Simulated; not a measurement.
## Run report: C6H6N2O2, geometry relaxation

- system: C6H6N2O2, SMILES Nc1ccc([N+](=O)[O-])cc1
- method: RKS LDA/def2-SVP

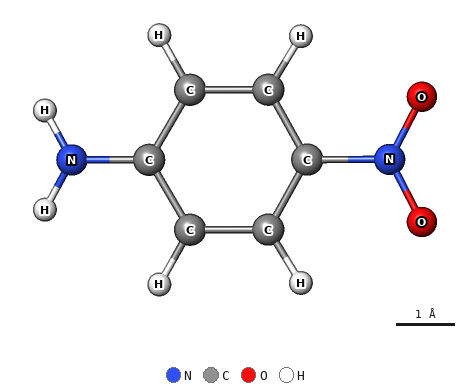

*The starting structure (ball-and-stick view, seen at a tilt).*

Bond lengths as drawn: C–C 1.39 to 1.42 Å, C–H 1.10 Å, C–N 1.37 to 1.47 Å, H–N 1.02 Å and N–O 1.24 Å.

### The input
```yaml
crystal:
  periodic: [false, false, false]
  atoms:
    - { symbol: "N", position_ang: [3.44749324, 0.775613, -0.04216728] }
    - { symbol: C, position_ang: [2.11530107, 0.45898303, -0.0234507] }
    - { symbol: C, position_ang: [1.37952417, 0.47826995, 1.19377196] }
    - { symbol: C, position_ang: [0.01888735, 0.18471535, 1.20822471] }
    - { symbol: C, position_ang: [-0.63414349, -0.13484212, 0.00659907] }
    - { symbol: "N", position_ang: [-2.06682685, -0.44582936, 0.02247202] }
    - { symbol: O, position_ang: [-2.60508035, -0.72307999, -1.05394604] }
    - { symbol: O, position_ang: [-2.64870223, -0.41161859, 1.11128242] }
    - { symbol: C, position_ang: [0.06759226, -0.16308283, -1.20964146] }
    - { symbol: C, position_ang: [1.42824042, 0.13036496, -1.22483816] }
    - { symbol: H, position_ang: [3.99637252, 0.60991263, -0.88278939] }
    - { symbol: H, position_ang: [3.96181416, 0.85661082, 0.83206737] }
    - { symbol: H, position_ang: [1.89535201, 0.73003308, 2.13345985] }
    - { symbol: H, position_ang: [-0.5648689, 0.19372751, 2.1383423] }
    - { symbol: H, position_ang: [-0.47900175, -0.41981233, -2.12686847] }
    - { symbol: H, position_ang: [1.98218638, 0.11011489, -2.17624818] }
basis:
  gaussian: { orbitals: def2-SVP }
hamiltonian:
  xc: lda
relax:
  f_tol: 0.004
  max_steps: 150
```

Run as:
```bash
dft run input.yaml --threads 4 --pin off --max-ram 10240MiB --backend cpu --events-out ev --progress --plain --runs-dir out
```

### Log
```
The last accepted step is kept in [file] (removed where the run ends without a failure and the disk answers)
Engine: dft, x86_64-unknown-linux-gnu
Functional definition: SPW92
  exchange = slater_x
  correlation = pw_c
1926 factors; their error is unknown
mean field evaluation 1: about -13256.1596 eV, gradient 8.3e1 eV
mean field evaluation 2: about -13207.0669 eV, gradient 1.6e2 eV
mean field evaluation 4: about -13270.9260 eV, gradient 2.2e1 eV
mean field evaluation 8: about -13271.8416 eV, gradient 2.9e-1 eV
mean field evaluation 16: about -13271.7201 eV, gradient 1.2e-1 eV
mean field -13271.72015948 eV, -487.7267199657 hartree, gradient 3.3e-5 eV, S^2 0.000000; 0 other end points of the search recorded, 0 dependent functions left out
the calculation of the forces begins
reference -13271.72018955 eV, -487.7267210710 hartree; 36, 36 occupied and 134, 134 virtual orbitals, 1926 factors
relax step   1: F+E_penalty+E_count = -13271.72015948 eV  Δ(F+E_penalty+E_count) = +0.000e0 eV  max|allowed force component| = 8.525e-1 eV/Å  Δτ_max = 0.0000 Å  (37 SCF iters, accepted)
these checks for a lower state are left out or cut short: starts, cluster_reference, orbital_swaps, neighbouring_geometries, increment
1926 factors; their error is unknown
mean field evaluation 32: about -13271.7641 eV, gradient 2.4e-5 eV
mean field -13271.76407414 eV, -487.7283337999 hartree, gradient 2.4e-5 eV, S^2 0.000000; 0 other end points of the search recorded, 0 dependent functions left out
the calculation of the forces begins
reference -13271.76410421 eV, -487.7283349050 hartree; 36, 36 occupied and 134, 134 virtual orbitals, 1926 factors
relax step   2: F+E_penalty+E_count = -13271.76407414 eV  Δ(F+E_penalty+E_count) = -4.391e-2 eV  max|allowed force component| = 2.099e-1 eV/Å  Δτ_max = 0.0318 Å  (35 SCF iters, accepted)
these checks for a lower state are left out or cut short: starts, cluster_reference, orbital_swaps, neighbouring_geometries, increment
1926 factors; their error is unknown
mean field -13271.76865817 eV, -487.7285022598 hartree, gradient 1.7e-5 eV, S^2 0.000000; 0 other end points of the search recorded, 0 dependent functions left out
the calculation of the forces begins
reference -13271.76868824 eV, -487.7285033648 hartree; 36, 36 occupied and 134, 134 virtual orbitals, 1926 factors
relax step   3: F+E_penalty+E_count = -13271.76865817 eV  Δ(F+E_penalty+E_count) = -4.584e-3 eV  max|allowed force component| = 6.894e-2 eV/Å  Δτ_max = 0.0117 Å  (35 SCF iters, accepted)
these checks for a lower state are left out or cut short: starts, cluster_reference, orbital_swaps, neighbouring_geometries, increment
1926 factors; their error is unknown
mean field -13271.77122897 eV, -487.7285967350 hartree, gradient 1.7e-5 eV, S^2 0.000000; 0 other end points of the search recorded, 0 dependent functions left out
the calculation of the forces begins
reference -13271.77125907 eV, -487.7285978410 hartree; 36, 36 occupied and 134, 134 virtual orbitals, 1926 factors
relax step   4: F+E_penalty+E_count = -13271.77122897 eV  Δ(F+E_penalty+E_count) = -2.571e-3 eV  max|allowed force component| = 3.936e-2 eV/Å  Δτ_max = 0.0492 Å  (33 SCF iters, accepted)
these checks for a lower state are left out or cut short: starts, cluster_reference, orbital_swaps, neighbouring_geometries, increment
1926 factors; their error is unknown
mean field -13271.77131863 eV, -487.7286000300 hartree, gradient 1.9e-5 eV, S^2 0.000000; 0 other end points of the search recorded, 0 dependent functions left out
the calculation of the forces begins
reference -13271.77134872 eV, -487.7286011356 hartree; 36, 36 occupied and 134, 134 virtual orbitals, 1926 factors
relax step   5: F+E_penalty+E_count = -13271.77131863 eV  Δ(F+E_penalty+E_count) = -8.966e-5 eV  max|allowed force component| = 1.531e-2 eV/Å  Δτ_max = 0.0048 Å  (36 SCF iters, accepted)
these checks for a lower state are left out or cut short: starts, cluster_reference, orbital_swaps, neighbouring_geometries, increment
1926 factors; their error is unknown
mean field -13271.77143350 eV, -487.7286042514 hartree, gradient 1.7e-5 eV, S^2 0.000000; 0 other end points of the search recorded, 0 dependent functions left out
the calculation of the forces begins
reference -13271.77146359 eV, -487.7286053571 hartree; 36, 36 occupied and 134, 134 virtual orbitals, 1926 factors
relax step   6: F+E_penalty+E_count = -13271.77143350 eV  Δ(F+E_penalty+E_count) = -1.149e-4 eV  max|allowed force component| = 1.264e-2 eV/Å  Δτ_max = 0.0115 Å  (36 SCF iters, accepted)
these checks for a lower state are left out or cut short: starts, cluster_reference, orbital_swaps, neighbouring_geometries, increment
1926 factors; their error is unknown
mean field evaluation 64: about -13271.7714 eV, gradient 3.0e-4 eV
mean field -13271.77144466 eV, -487.7286046614 hartree, gradient 2.4e-5 eV, S^2 0.000000; 0 other end points of the search recorded, 0 dependent functions left out
the calculation of the forces begins
reference -13271.77147475 eV, -487.7286057672 hartree; 36, 36 occupied and 134, 134 virtual orbitals, 1926 factors
relax step   7: F+E_penalty+E_count = -13271.77144466 eV  Δ(F+E_penalty+E_count) = -1.116e-5 eV  max|allowed force component| = 9.089e-3 eV/Å  Δτ_max = 0.0043 Å  (36 SCF iters, accepted)
these checks for a lower state are left out or cut short: starts, cluster_reference, orbital_swaps, neighbouring_geometries, increment
1926 factors; their error is unknown
mean field -13271.77145173 eV, -487.7286049214 hartree, gradient 2.4e-5 eV, S^2 0.000000; 0 other end points of the search recorded, 0 dependent functions left out
the calculation of the forces begins
reference -13271.77148182 eV, -487.7286060272 hartree; 36, 36 occupied and 134, 134 virtual orbitals, 1926 factors
relax step   8: F+E_penalty+E_count = -13271.77145173 eV  Δ(F+E_penalty+E_count) = -7.077e-6 eV  max|allowed force component| = 4.747e-4 eV/Å  Δτ_max = 0.0012 Å  (36 SCF iters, accepted)
1926 factors; their error is unknown
mean field evaluation 96: about -13271.7715 eV, gradient 1.9e-2 eV
```

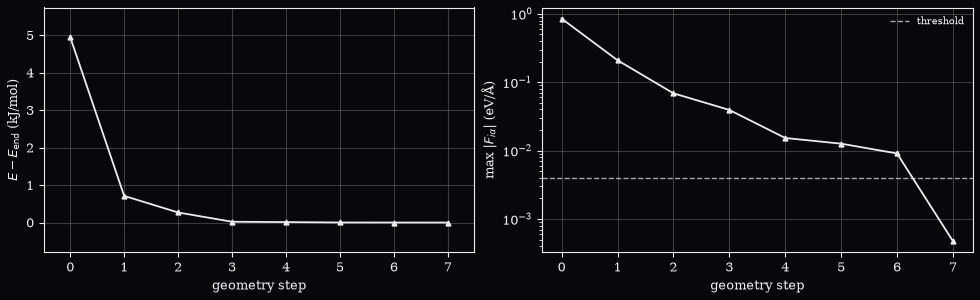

*Progress of the relaxation, step by step (the first geometry is step 0 here and step 1 in the log).*

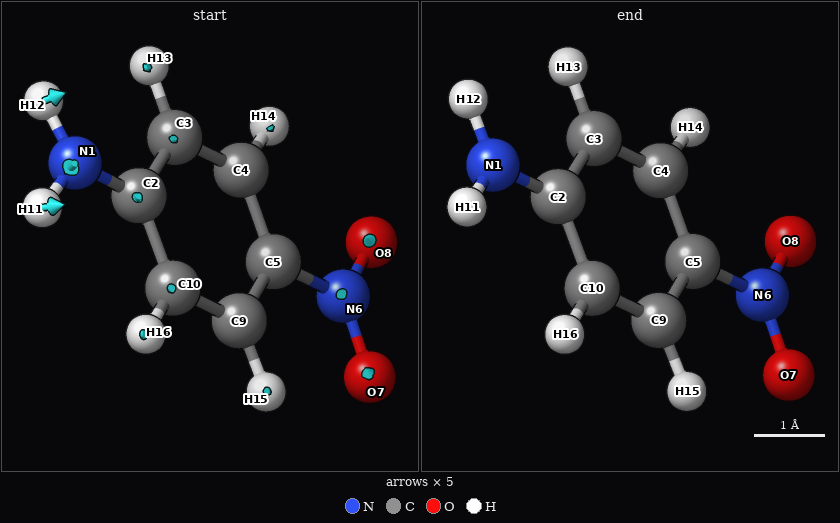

*Before (left) and after (right) the relaxation, at one scale (ball-and-stick view, seen at a tilt). The teal arrows give the displacements, magnified 5 times.*

The largest moves after the best rigid fit, 0.080 Å, are those of H11 and H12. Largest moves by element: H 0.080 Å, N 0.078 Å, O 0.047 Å, C 0.032 Å. Distances before and after: C5–N6 1.466 → 1.444 Å, N1–C2 1.369 → 1.353 Å, N6–O7 1.235 → 1.223 Å, C4–C5 1.404 → 1.393 Å. After 7 geometry steps the energy has fallen by 4.95 kJ/mol. Largest force component: 0.85 eV/Å at the start, 0.00047 eV/Å at the end. (Atoms are counted from 1 in the order of the input.)

```
mean field -13271.77145173 eV, -487.7286049214 hartree, gradient 2.4e-5 eV, S^2 0.000000; 1 other end points of the search recorded, 0 dependent functions left out
the calculation of the forces begins
reference -13271.77148182 eV, -487.7286060272 hartree; 36, 36 occupied and 134, 134 virtual orbitals, 1926 factors
Total energy: -13271.77148182 eV, -487.7286060272 hartree
Atom 0 at     3.433232     0.700005    -0.031563 Å, force    -0.000165    -0.000023     0.000061 eV/Å
Atom 1 at     2.108354     0.427790    -0.019102 Å, force     0.000475     0.000138    -0.000027 eV/Å
Atom 2 at     1.376331     0.455262     1.189394 Å, force    -0.000142    -0.000098     0.000064 eV/Å
Atom 3 at     0.022893     0.176968     1.201638 Å, force    -0.000137    -0.000052     0.000090 eV/Å
Atom 4 at    -0.622974    -0.133618     0.006630 Å, force     0.000086    -0.000189    -0.000160 eV/Å
Atom 5 at    -2.037516    -0.424661     0.020048 Å, force    -0.000002    -0.000015     0.000059 eV/Å
Atom 6 at    -2.569900    -0.692998    -1.047572 Å, force     0.000069     0.000099    -0.000199 eV/Å
Atom 7 at    -2.613042    -0.384321     1.098194 Å, force    -0.000034     0.000102    -0.000030 eV/Å
Atom 8 at     0.071285    -0.168645    -1.201033 Å, force     0.000068    -0.000006     0.000117 eV/Å
Atom 9 at     1.424752     0.109506    -1.214286 Å, force    -0.000328    -0.000152    -0.000006 eV/Å
Atom 10 at     3.962658     0.679987    -0.902619 Å, force    -0.000011     0.000080    -0.000061 eV/Å
Atom 11 at     3.927729     0.929216     0.830046 Å, force     0.000004     0.000088    -0.000032 eV/Å
Atom 12 at     1.898849     0.702698     2.130423 Å, force     0.000023    -0.000029     0.000012 eV/Å
Atom 13 at    -0.579665     0.188881     2.124852 Å, force     0.000147     0.000058     0.000001 eV/Å
Atom 14 at    -0.494248    -0.420741    -2.113261 Å, force    -0.000032     0.000040     0.000131 eV/Å
Atom 15 at     1.985401     0.084751    -2.165519 Å, force    -0.000021    -0.000041    -0.000023 eV/Å
Dipole moment:     1.567472     0.321911    -0.014758 e Å
```

### Trajectory as extended XYZ (Å, eV, eV/Å), 8 frames, from step=1 to step=8
```
16
Properties=species:S:1:pos:R:3:forces:R:3 step=1 energy=-13271.72016
N     3.4475    0.7756   -0.0422   -0.7532  -0.2139   0.0157
C     2.1153    0.4590   -0.0235    0.1451   0.0733  -0.0076
C     1.3795    0.4783    1.1938   -0.2564  -0.1328  -0.5013
C     0.0189    0.1847    1.2082    0.2588  -0.0229  -0.5188
C    -0.6341   -0.1348    0.0066   -0.0850  -0.0197   0.0012
N    -2.0668   -0.4458    0.0225   -0.2728  -0.0583   0.0028
O    -2.6051   -0.7231   -1.0539    0.5302   0.2402   0.8405
O    -2.6487   -0.4116    1.1113    0.5643  -0.0034  -0.8525
C     0.0676   -0.1631   -1.2096    0.2377   0.1256   0.5138
C     1.4282    0.1304   -1.2248   -0.2768   0.0124   0.5085
H     3.9964    0.6099   -0.8828    0.0331  -0.0063  -0.1391
H     3.9618    0.8566    0.8321    0.0276   0.0334   0.1364
H     1.8954    0.7300    2.1335    0.0549   0.0265   0.0797
H    -0.5649    0.1937    2.1383   -0.1347  -0.0159   0.0910
H    -0.4790   -0.4198   -2.1269   -0.1309  -0.0416  -0.0881
H     1.9822    0.1101   -2.1762    0.0582   0.0033  -0.0822
16
Properties=species:S:1:pos:R:3:forces:R:3 step=2 energy=-13271.76407
N     3.4287    0.7650   -0.0410   -0.2028  -0.1111   0.0120
C     2.1048    0.4564   -0.0233    0.1089   0.0364  -0.0031
C     1.3745    0.4758    1.1886   -0.0917  -0.0355  -0.1430
C     0.0208    0.1840    1.2030    0.1133   0.0071  -0.1178
C    -0.6239   -0.1328    0.0065   -0.1359  -0.0306   0.0017
N    -2.0434   -0.4405    0.0222    0.0106  -0.0007   0.0003
O    -2.5751   -0.7153   -1.0470    0.1212   0.0582   0.2069
O    -2.6184   -0.4059    1.1036    0.1296  -0.0018  -0.2099
C     0.0693   -0.1623   -1.2044    0.1083   0.0406   0.1153
C     1.4230    0.1295   -1.2194   -0.0974   0.0057   0.1438
H     3.9767    0.6089   -0.8869   -0.0044   0.0186  -0.0294
H     3.9420    0.8567    0.8355   -0.0054   0.0261   0.0228
H     1.8926    0.7290    2.1293    0.0268   0.0080   0.0185
H    -0.5712    0.1914    2.1319   -0.0544  -0.0118   0.0013
H    -0.4856   -0.4203   -2.1203   -0.0543  -0.0119  -0.0001
H     1.9793    0.1103   -2.1721    0.0276   0.0026  -0.0191
16
Properties=species:S:1:pos:R:3:forces:R:3 step=3 energy=-13271.76866
N     3.4233    0.7546   -0.0396    0.0234  -0.0646   0.0098
C     2.1031    0.4514   -0.0226    0.0337   0.0406  -0.0052
C     1.3730    0.4734    1.1863   -0.0237  -0.0099   0.0113
C     0.0215    0.1838    1.2005    0.0470   0.0105   0.0252
C    -0.6218   -0.1322    0.0065   -0.0689  -0.0159   0.0009
N    -2.0348   -0.4379    0.0220    0.0643   0.0254  -0.0024
O    -2.5649   -0.7109   -1.0448   -0.0259  -0.0134  -0.0264
O    -2.6081   -0.4023    1.1007   -0.0270  -0.0056   0.0281
C     0.0698   -0.1618   -1.2019    0.0479   0.0032  -0.0253
C     1.4214    0.1278   -1.2165   -0.0232  -0.0128  -0.0089
H     3.9700    0.6162   -0.8903   -0.0144   0.0226   0.0097
H     3.9352    0.8646    0.8365   -0.0139   0.0189  -0.0163
H     1.8936    0.7256    2.1271    0.0053   0.0023  -0.0026
H    -0.5763    0.1902    2.1268   -0.0146  -0.0038  -0.0118
H    -0.4909   -0.4200   -2.1153   -0.0150  -0.0004   0.0118
H     1.9801    0.1077   -2.1690    0.0051   0.0029   0.0020
16
Properties=species:S:1:pos:R:3:forces:R:3 step=4 energy=-13271.77123
N     3.4317    0.7066   -0.0325    0.0394   0.0060  -0.0002
C     2.1066    0.4341   -0.0200    0.0196  -0.0031   0.0009
C     1.3746    0.4622    1.1884   -0.0031   0.0020   0.0011
C     0.0218    0.1809    1.2011    0.0020   0.0003   0.0002
C    -0.6234   -0.1323    0.0064   -0.0057  -0.0025   0.0006
N    -2.0367   -0.4306    0.0209    0.0113   0.0023   0.0004
O    -2.5683   -0.7020   -1.0462   -0.0035   0.0004  -0.0023
O    -2.6114   -0.3933    1.0995   -0.0032   0.0010   0.0011
C     0.0702   -0.1647   -1.2017    0.0018   0.0002  -0.0002
C     1.4231    0.1165   -1.2154   -0.0030   0.0016  -0.0018
H     3.9686    0.6615   -0.8986   -0.0287  -0.0004   0.0027
H     3.9338    0.9104    0.8316   -0.0285  -0.0013  -0.0036
H     1.8965    0.7128    2.1290    0.0001  -0.0044  -0.0017
H    -0.5807    0.1913    2.1244    0.0009   0.0008  -0.0004
H    -0.4952   -0.4183   -2.1136    0.0007   0.0008   0.0003
H     1.9831    0.0948   -2.1671    0.0000  -0.0038   0.0029
16
Properties=species:S:1:pos:R:3:forces:R:3 step=5 energy=-13271.77132
N     3.4324    0.7070   -0.0326   -0.0150  -0.0093   0.0011
C     2.1077    0.4328   -0.0198   -0.0048   0.0069  -0.0011
C     1.3752    0.4612    1.1885    0.0027  -0.0022   0.0003
C     0.0223    0.1805    1.2011    0.0029  -0.0031   0.0009
C    -0.6229   -0.1327    0.0065   -0.0052   0.0036  -0.0007
N    -2.0363   -0.4296    0.0208    0.0003   0.0003   0.0005
O    -2.5681   -0.7005   -1.0464   -0.0007   0.0008  -0.0012
O    -2.6112   -0.3918    1.0993   -0.0007   0.0010   0.0004
C     0.0707   -0.1651   -1.2015    0.0031  -0.0031   0.0001
C     1.4237    0.1154   -1.2151    0.0027  -0.0022   0.0004
H     3.9651    0.6635   -0.9011    0.0043   0.0065   0.0142
H     3.9301    0.9130    0.8333    0.0049   0.0022  -0.0153
H     1.8969    0.7106    2.1294    0.0020  -0.0010   0.0000
H    -0.5802    0.1915    2.1244    0.0008   0.0004   0.0002
H    -0.4948   -0.4181   -2.1135    0.0006   0.0003  -0.0001
H     1.9835    0.0926   -2.1668    0.0020  -0.0009   0.0004
16
Properties=species:S:1:pos:R:3:forces:R:3 step=6 energy=-13271.77143
N     3.4328    0.7013   -0.0318   -0.0019  -0.0004   0.0001
C     2.1081    0.4294   -0.0193   -0.0087  -0.0027   0.0002
C     1.3760    0.4573    1.1891   -0.0020  -0.0006  -0.0005
C     0.0227    0.1783    1.2015   -0.0012   0.0000   0.0008
C    -0.6231   -0.1331    0.0066    0.0010  -0.0005  -0.0008
N    -2.0372   -0.4264    0.0202    0.0023   0.0010  -0.0014
O    -2.5692   -0.6957   -1.0473   -0.0002   0.0004   0.0001
O    -2.6126   -0.3871    1.0984   -0.0011   0.0005   0.0017
C     0.0711   -0.1674   -1.2011   -0.0007  -0.0002  -0.0008
C     1.4244    0.1115   -1.2146   -0.0021  -0.0004   0.0007
H     3.9634    0.6749   -0.9016    0.0069   0.0006  -0.0126
H     3.9285    0.9240    0.8304    0.0064   0.0042   0.0122
H     1.8984    0.7054    2.1301    0.0004  -0.0007  -0.0004
H    -0.5797    0.1900    2.1248    0.0001  -0.0003  -0.0003
H    -0.4944   -0.4197   -2.1133    0.0003  -0.0002   0.0004
H     1.9848    0.0874   -2.1660    0.0004  -0.0006   0.0005
16
Properties=species:S:1:pos:R:3:forces:R:3 step=7 energy=-13271.77145
N     3.4333    0.7001   -0.0314   -0.0049  -0.0015  -0.0001
C     2.1083    0.4279   -0.0191    0.0026   0.0023  -0.0004
C     1.3760    0.4556    1.1892    0.0014  -0.0006  -0.0003
C     0.0226    0.1772    1.2013    0.0044   0.0000  -0.0012
C    -0.6229   -0.1336    0.0062   -0.0020   0.0015   0.0091
N    -2.0374   -0.4250    0.0206   -0.0034   0.0002   0.0031
O    -2.5702   -0.6936   -1.0466   -0.0022  -0.0012  -0.0057
O    -2.6124   -0.3847    1.0991    0.0041   0.0002  -0.0053
C     0.0713   -0.1683   -1.2015   -0.0012  -0.0009   0.0007
C     1.4247    0.1099   -1.2144    0.0023  -0.0003  -0.0001
H     3.9630    0.6791   -0.9023   -0.0004   0.0002   0.0009
H     3.9279    0.9283    0.8304   -0.0004   0.0000  -0.0008
H     1.8985    0.7031    2.1302   -0.0002   0.0002   0.0008
H    -0.5803    0.1891    2.1243    0.0010   0.0001  -0.0004
H    -0.4939   -0.4204   -2.1139   -0.0009  -0.0003   0.0000
H     1.9856    0.0852   -2.1656   -0.0002   0.0000  -0.0002
16
Properties=species:S:1:pos:R:3:forces:R:3 step=8 energy=-13271.77145
N     3.4332    0.7000   -0.0316   -0.0002   0.0000   0.0001
C     2.1084    0.4278   -0.0191    0.0005   0.0001   0.0000
C     1.3763    0.4553    1.1894   -0.0001  -0.0001   0.0001
C     0.0229    0.1770    1.2016   -0.0001  -0.0001   0.0001
C    -0.6230   -0.1336    0.0066    0.0001  -0.0002  -0.0002
N    -2.0375   -0.4247    0.0200    0.0000   0.0000   0.0001
O    -2.5699   -0.6930   -1.0476    0.0001   0.0001  -0.0002
O    -2.6130   -0.3843    1.0982    0.0000   0.0001   0.0000
C     0.0713   -0.1686   -1.2010    0.0001   0.0000   0.0001
C     1.4248    0.1095   -1.2143   -0.0003  -0.0002   0.0000
H     3.9627    0.6800   -0.9026    0.0000   0.0001  -0.0001
H     3.9277    0.9292    0.8300    0.0000   0.0001   0.0000
H     1.8988    0.7027    2.1304    0.0000   0.0000   0.0000
H    -0.5797    0.1889    2.1249    0.0001   0.0001   0.0000
H    -0.4942   -0.4207   -2.1133    0.0000   0.0000   0.0001
H     1.9854    0.0848   -2.1655    0.0000   0.0000   0.0000
```

### Key numbers

- outcome: converged
- total energy: −13271.7715 eV
- SCF solution under orbital rotations: stable
- largest force (length of the vector) at the end: under 0.001 eV/Å
- hardware: 4 threads of Intel Xeon (Granite Rapids), 16 GiB of memory available, shared host
- wall time: 11 s (CPU time 38 s)
- peak memory: 0.26 GiB
